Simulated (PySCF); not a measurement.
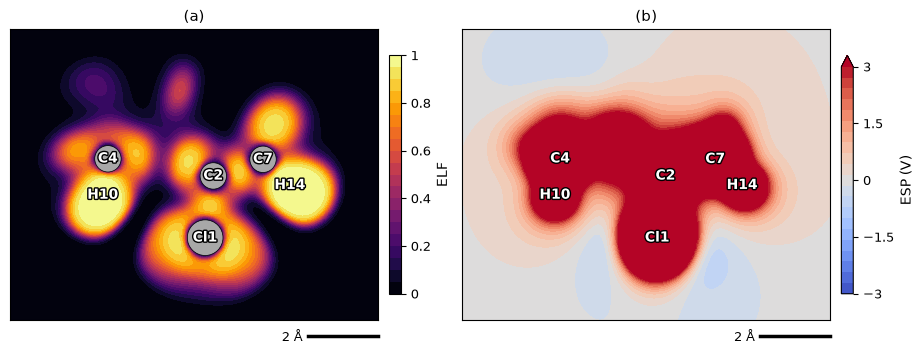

Figure 1: C₄H₈BrClSi (SMILES ClC1([SiH2]CBr)CC1). (a) electron localisation function; (b) electrostatic potential on the plane of atoms C2, C7 and H14. Grey discs cover the atomic cores in the ELF map.

Geometry: GFN2-xTB.

Theory: PySCF 2.14.0, PBE0/def2-SVPD, SCF density, gas phase.

```
atom    x (Å)    y (Å)    z (Å)
  Cl  -0.5134   0.9510  -2.2780
   C  -0.7001   0.1851  -0.6829
  Si   0.6420  -1.1204  -0.4251
   C   2.3152  -0.2022  -0.4092
  Br   2.4309   0.8642   1.2199
   C  -1.2295   1.0591   0.4143
   C  -2.1071   0.0151  -0.1967
   H   0.6331  -2.0647  -1.5422
   H   0.4474  -1.7584   0.8784
   H   2.4313   0.4932  -1.2357
   H   3.1657  -0.8769  -0.3914
   H  -1.4302   2.0940   0.1822
   H  -0.8444   0.9038   1.4110
   H  -2.9083   0.3385  -0.8438
   H  -2.3372  -0.8736   0.3717
```

Q: Interpret the plot.

A:
- Atoms in the plane: Cl, C and H.
- C–C (1.50 Å): the ELF peaks at about 0.90 between the atoms; localised, covalent bonding.
- C–Cl (1.78 Å): the ELF peaks at about 0.90 between the atoms: localised, covalent bonding.
- C–H (1.08 Å): the ELF climbs to about 1 towards the hydrogen, as it does in any bond to H: a covalent bond by its length.
- The ELF also peaks beside Cl1, away from the bonds: lone-pair regions.
- Outside the dense part of the molecule the potential is most negative (−0.6 V) near Cl1.

Timing: the TDDFT PBE0/def2-SVPD run behind this (15 atoms in its input) took 1.9 min of wall time on one thread of Arm Neoverse N1, with a peak memory of 0.95 GiB. The host was shared with other jobs, which can slow a run.
